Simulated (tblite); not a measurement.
# C$_{2}$H$_{8}$O$_{4}$Si$_{3}$: geometry relaxation (part 2 of 2)

C$_{2}$H$_{8}$O$_{4}$Si$_{3}$, SMILES C=C[Si]1(O)O[SiH2]O[SiH2]O1; GFN2-xTB geometry optimisation, gas phase (tblite 0.8.0). 

Geometry of the input (Å):
```
O  -0.3007  -1.1776  -1.1919
Si -1.8819  -1.5165  -0.8886
O  -2.5332  -0.2079  -0.0947
Si -1.8790  1.1991  0.4997
O  -0.2543  1.2388  -0.0084
Si 0.6825  0.0896  -0.6916
O  1.4402  0.7736  -2.0004
C  1.9763  -0.5210  0.5012
C  2.3796  0.1243  1.5968
H  -1.9922  -2.6893  -0.0430
H  -2.5957  -1.7036  -2.1748
H  -1.9292  1.1841  1.9853
H  -2.5763  2.3844  -0.0395
H  1.9888  1.5261  -1.7966
H  2.3986  -1.4643  0.2039
H  2.0066  1.0843  1.9291
H  3.1597  -0.3376  2.2374
```

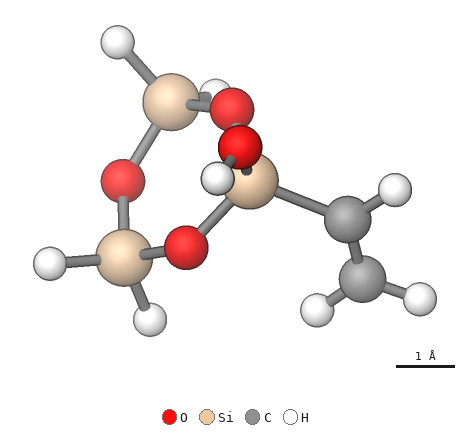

**Figure 1.** The geometry at step 187 of the log (ball-and-stick view, seen at a tilt).

### Trajectory as extended XYZ, continued
```
17
Properties=species:S:1:pos:R:3:forces:R:3 step=88 energy=-820.63781
O    -0.2406   -1.2167   -1.0392   -0.0050  -0.0030   0.0010
Si   -1.8431   -1.4281   -0.8901   -0.0050  -0.0040   0.0030
O    -2.4703   -0.1682   -0.0746    0.0190   0.0050   0.0020
Si   -1.7691    1.1816    0.4949    0.0030   0.0070   0.0010
O    -0.2038    1.2040    0.0697   -0.0020  -0.0050  -0.0030
Si    0.6996    0.0481   -0.6500    0.0010  -0.0050  -0.0060
O     1.2627    0.6288   -2.0573   -0.0040  -0.0090  -0.0030
C     2.0376   -0.5236    0.5362   -0.0070   0.0000   0.0010
C     2.3248    0.0560    1.6910    0.0010  -0.0050   0.0010
H    -2.0190   -2.6026   -0.0509    0.0070   0.0010  -0.0030
H    -2.4248   -1.4023   -2.2229    0.0010   0.0030   0.0080
H    -1.8204    1.1089    1.9472   -0.0080   0.0050  -0.0050
H    -2.3864    2.3083   -0.1876   -0.0010  -0.0060   0.0030
H     1.4384    1.5613   -2.1478    0.0070   0.0120   0.0020
H     2.6174   -1.3854    0.2310   -0.0020   0.0080  -0.0010
H     1.7759    0.9175    2.0351   -0.0030  -0.0100   0.0020
H     3.1110   -0.3009    2.3392   -0.0010   0.0050  -0.0010
17
Properties=species:S:1:pos:R:3:forces:R:3 step=110 energy=-820.63968
O    -0.2442   -1.2120   -1.0503   -0.0020  -0.0020   0.0070
Si   -1.8433   -1.4294   -0.8702    0.0060  -0.0080   0.0020
O    -2.4663   -0.1682   -0.0546    0.0090  -0.0020   0.0030
Si   -1.7673    1.1917    0.4929    0.0000   0.0040   0.0000
O    -0.2010    1.1998    0.0739    0.0050   0.0200   0.0080
Si    0.6968    0.0517   -0.6640   -0.0110   0.0100  -0.0010
O     1.2292    0.6298   -2.0846    0.0170   0.0250   0.0070
C     2.0517   -0.5020    0.5124   -0.0120  -0.0020  -0.0230
C     2.2913    0.0298    1.7006    0.0080   0.0010  -0.0090
H    -1.9893   -2.5985   -0.0172   -0.0080   0.0050  -0.0110
H    -2.4471   -1.4133   -2.1931    0.0020  -0.0080   0.0080
H    -1.8303    1.1445    1.9458    0.0070   0.0000  -0.0020
H    -2.3807    2.3100   -0.2061   -0.0070  -0.0040  -0.0050
H     1.5230    1.5353   -2.1483   -0.0100  -0.0320   0.0060
H     2.6858   -1.3087    0.1673    0.0080   0.0040   0.0070
H     1.6867    0.8363    2.0828    0.0010  -0.0100  -0.0010
H     3.0947   -0.3104    2.3368   -0.0130  -0.0020   0.0040
17
Properties=species:S:1:pos:R:3:forces:R:3 step=132 energy=-820.64185
O    -0.2339   -1.2147   -1.0159    0.0000   0.0020  -0.0060
Si   -1.8318   -1.4285   -0.8216   -0.0010   0.0020   0.0050
O    -2.4390   -0.1667    0.0055    0.0090   0.0110  -0.0050
Si   -1.7456    1.2231    0.4817    0.0000   0.0050  -0.0060
O    -0.1862    1.2293    0.0366   -0.0010   0.0010   0.0050
Si    0.7050    0.0670   -0.6871    0.0010   0.0000   0.0060
O     1.2100    0.6025   -2.1334    0.0010   0.0050   0.0000
C     2.0925   -0.4399    0.4713    0.0210   0.0130   0.0220
C     2.2110   -0.0561    1.7331   -0.0250  -0.0080  -0.0130
H    -1.9814   -2.5947    0.0332    0.0060  -0.0020  -0.0020
H    -2.4438   -1.4147   -2.1411   -0.0070  -0.0030   0.0110
H    -1.7869    1.2368    1.9365    0.0100  -0.0090  -0.0160
H    -2.3814    2.3063   -0.2528   -0.0050  -0.0080   0.0030
H     1.5317    1.4955   -2.2235   -0.0060  -0.0060   0.0030
H     2.8567   -1.0828    0.0514   -0.0200   0.0110   0.0120
H     1.4766    0.5871    2.1920    0.0260  -0.0160  -0.0180
H     3.0364   -0.3632    2.3578   -0.0090  -0.0010   0.0000
17
Properties=species:S:1:pos:R:3:forces:R:3 step=165 energy=-820.64456
O    -0.2194   -1.1560   -1.0983   -0.0070  -0.0010   0.0090
Si   -1.7812   -1.4389   -0.7590   -0.0010   0.0040   0.0000
O    -2.3822   -0.1687    0.0595    0.0010   0.0060   0.0000
Si   -1.7092    1.2529    0.4638    0.0060   0.0030   0.0040
O    -0.1712    1.2908   -0.0500   -0.0070  -0.0090  -0.0060
Si    0.7268    0.1156   -0.7447    0.0000  -0.0020  -0.0050
O     1.2834    0.6462   -2.1723    0.0030   0.0200  -0.0050
C     2.0704   -0.4238    0.4515    0.0000   0.0090   0.0090
C     2.0949   -0.1514    1.7469    0.0030   0.0000  -0.0070
H    -1.8184   -2.5729    0.1513    0.0070   0.0050  -0.0020
H    -2.4908   -1.5114   -2.0256   -0.0020   0.0010  -0.0030
H    -1.6864    1.3051    1.9178    0.0030  -0.0040  -0.0020
H    -2.4095    2.2964   -0.2689    0.0040  -0.0080  -0.0010
H     1.4991    1.5684   -2.2845   -0.0060  -0.0230   0.0100
H     2.8790   -1.0080    0.0299   -0.0040   0.0040   0.0060
H     1.3159    0.4319    2.2109   -0.0020  -0.0050  -0.0080
H     2.8887   -0.4898    2.3956    0.0010   0.0000   0.0020
17
Properties=species:S:1:pos:R:3:forces:R:3 step=187 energy=-820.64525
O    -0.2091   -1.1503   -1.0990   -0.0070  -0.0030   0.0070
Si   -1.7626   -1.4349   -0.7243    0.0000  -0.0050   0.0000
O    -2.3557   -0.1555    0.0856    0.0060   0.0010  -0.0030
Si   -1.6784    1.2734    0.4546   -0.0040   0.0060   0.0060
O    -0.1597    1.3159   -0.1114    0.0000   0.0090   0.0060
Si    0.7435    0.1236   -0.7692    0.0030   0.0010  -0.0060
O     1.3222    0.6347   -2.1943    0.0110   0.0310  -0.0150
C     2.0816   -0.3889    0.4454    0.0010  -0.0030   0.0210
C     2.0249   -0.2186    1.7575   -0.0060  -0.0040  -0.0250
H    -1.7748   -2.5517    0.2074    0.0010  -0.0010  -0.0070
H    -2.4955   -1.5286   -1.9766    0.0030  -0.0030   0.0030
H    -1.6107    1.3397    1.9065   -0.0030   0.0000   0.0050
H    -2.4077    2.3036   -0.2680    0.0070  -0.0040  -0.0010
H     1.4223    1.5699   -2.3541   -0.0060  -0.0340   0.0070
H     2.9574   -0.8648    0.0220   -0.0090   0.0090   0.0070
H     1.1746    0.2542    2.2229    0.0110  -0.0030  -0.0020
H     2.8176   -0.5349    2.4189   -0.0070   0.0020  -0.0040
17
Properties=species:S:1:pos:R:3:forces:R:3 step=209 energy=-820.64901
O    -0.2198   -1.0997   -1.1276    0.0020   0.0000  -0.0050
Si   -1.7600   -1.3737   -0.6966   -0.0010   0.0020   0.0010
O    -2.3149   -0.0757    0.1119    0.0000  -0.0170   0.0020
Si   -1.6045    1.3425    0.4587   -0.0040   0.0030  -0.0040
O    -0.1088    1.3654   -0.1665    0.0140   0.0010  -0.0030
Si    0.7773    0.1424   -0.7924   -0.0020  -0.0060   0.0000
O     1.4404    0.6451   -2.1822   -0.0070   0.1340  -0.0170
C     2.0758   -0.4069    0.4469   -0.0030   0.0090   0.0300
C     1.9156   -0.3999    1.7614   -0.0010   0.0020  -0.0300
H    -1.7591   -2.4811    0.2462    0.0050   0.0050   0.0030
H    -2.5296   -1.4812   -1.9254    0.0010   0.0080  -0.0020
H    -1.4925    1.4125    1.9070   -0.0010  -0.0020   0.0140
H    -2.3375    2.3813   -0.2453   -0.0110   0.0140  -0.0100
H     1.3063    1.5486   -2.4664    0.0010  -0.1360   0.0230
H     3.0171   -0.7507    0.0389    0.0020  -0.0080   0.0050
H     0.9975   -0.0574    2.2118   -0.0040  -0.0030  -0.0030
H     2.6864   -0.7251    2.4434    0.0090  -0.0060  -0.0040
17
Properties=species:S:1:pos:R:3:forces:R:3 step=231 energy=-820.67566
O    -0.5547   -0.6686   -1.2865    0.0430   0.0230   0.0230
Si   -2.0785   -0.5241   -0.7485    0.0140   0.0490   0.0160
O    -2.1557    0.7360    0.2774    0.0320   0.0150  -0.0010
Si   -1.0060    1.7788    0.7650   -0.0360  -0.0230  -0.0030
O     0.4047    1.3718    0.0775    0.0210  -0.0680  -0.0490
Si    0.8265    0.0412   -0.7764   -0.0530   0.0030   0.0730
O     1.7195    0.4751   -2.0489    0.0070   0.1290  -0.0920
C     1.8308   -1.1414    0.2775   -0.0220   0.0150   0.0250
C     1.5718   -1.4137    1.5472    0.0160  -0.0110  -0.0210
H    -2.4021   -1.7068    0.0292   -0.0100  -0.0380   0.0230
H    -2.8793   -0.1903   -1.9141   -0.0130   0.0110  -0.0190
H    -0.8755    1.6119    2.2049   -0.0060  -0.0010  -0.0180
H    -1.3505    3.0865    0.2271    0.0060  -0.0130   0.0080
H     1.4551    1.2076   -2.6059    0.0220  -0.1160   0.0610
H     2.6719   -1.6238   -0.2009   -0.0060   0.0050   0.0000
H     0.7465   -0.9490    2.0637    0.0050  -0.0050  -0.0020
H     2.1681   -2.1032    2.1277   -0.0200   0.0250  -0.0250
17
Properties=species:S:1:pos:R:3:forces:R:3 step=253 energy=-820.67974
O    -0.6195   -0.5407   -1.2903    0.0010   0.0020   0.0010
Si   -2.1149   -0.2569   -0.7286   -0.0010  -0.0030  -0.0050
O    -2.0505    0.9547    0.3530   -0.0030   0.0030   0.0020
Si   -0.7940    1.8481    0.8682    0.0040   0.0000   0.0010
O     0.5546    1.3386    0.1254    0.0000   0.0010   0.0010
Si    0.8323    0.0073   -0.7779   -0.0010  -0.0030  -0.0030
O     1.7507    0.3858   -2.0514    0.0010  -0.0060   0.0060
C     1.7285   -1.3007    0.2204   -0.0010  -0.0010   0.0050
C     1.3965   -1.6560    1.4513    0.0000  -0.0030  -0.0040
H    -2.5607   -1.4358   -0.0037    0.0010  -0.0010   0.0010
H    -2.8824    0.2184   -1.8690   -0.0010  -0.0010  -0.0010
H    -0.6586    1.5868    2.2926    0.0010   0.0010   0.0020
H    -1.0097    3.2109    0.4090    0.0000   0.0010  -0.0010
H     1.4543    1.0254   -2.6949   -0.0020   0.0050  -0.0050
H     2.5666   -1.7876   -0.2584    0.0010   0.0000   0.0000
H     0.5705   -1.1916    1.9667    0.0000  -0.0010  -0.0010
H     1.9302   -2.4178    1.9995    0.0000   0.0050  -0.0010
17
Properties=species:S:1:pos:R:3:forces:R:3 step=266 energy=-820.68024
O    -0.6584   -0.5463   -1.2400    0.0000  -0.0040  -0.0010
Si   -2.1208   -0.1865   -0.6374   -0.0030   0.0040   0.0030
O    -1.9768    1.0762    0.3769    0.0000  -0.0070  -0.0040
Si   -0.6708    1.9431    0.8084   -0.0020   0.0010   0.0030
O     0.6319    1.3457    0.0490    0.0050  -0.0010  -0.0020
Si    0.8289   -0.0397   -0.7933    0.0030   0.0030  -0.0020
O     1.7291    0.2375   -2.1052   -0.0030   0.0020   0.0020
C     1.6952   -1.3356    0.2467    0.0000  -0.0020   0.0020
C     1.2668   -1.7467    1.4296   -0.0020   0.0020  -0.0030
H    -2.5738   -1.3120    0.1647    0.0000   0.0020  -0.0010
H    -2.9176    0.2536   -1.7717    0.0010   0.0000   0.0020
H    -0.4967    1.7453    2.2389    0.0000   0.0000  -0.0020
H    -0.8499    3.2892    0.2880    0.0000   0.0010   0.0000
H     1.4507    0.8701   -2.7638    0.0020  -0.0040   0.0030
H     2.6000   -1.7633   -0.1620   -0.0030   0.0020   0.0010
H     0.3695   -1.3442    1.8733    0.0030  -0.0020  -0.0010
H     1.7864   -2.4965    2.0069   -0.0010   0.0010  -0.0010
```

### Key numbers

```json
{"quantity": "outcome", "value": "converged"}
{"quantity": "total energy", "value": "−820.6802 eV"}
{"quantity": "wall time", "value": "6.1 s"}
{"quantity": "peak memory", "value": "0.18 GiB"}
```

Hardware: one thread of Arm Neoverse V2. The host was shared with other jobs.
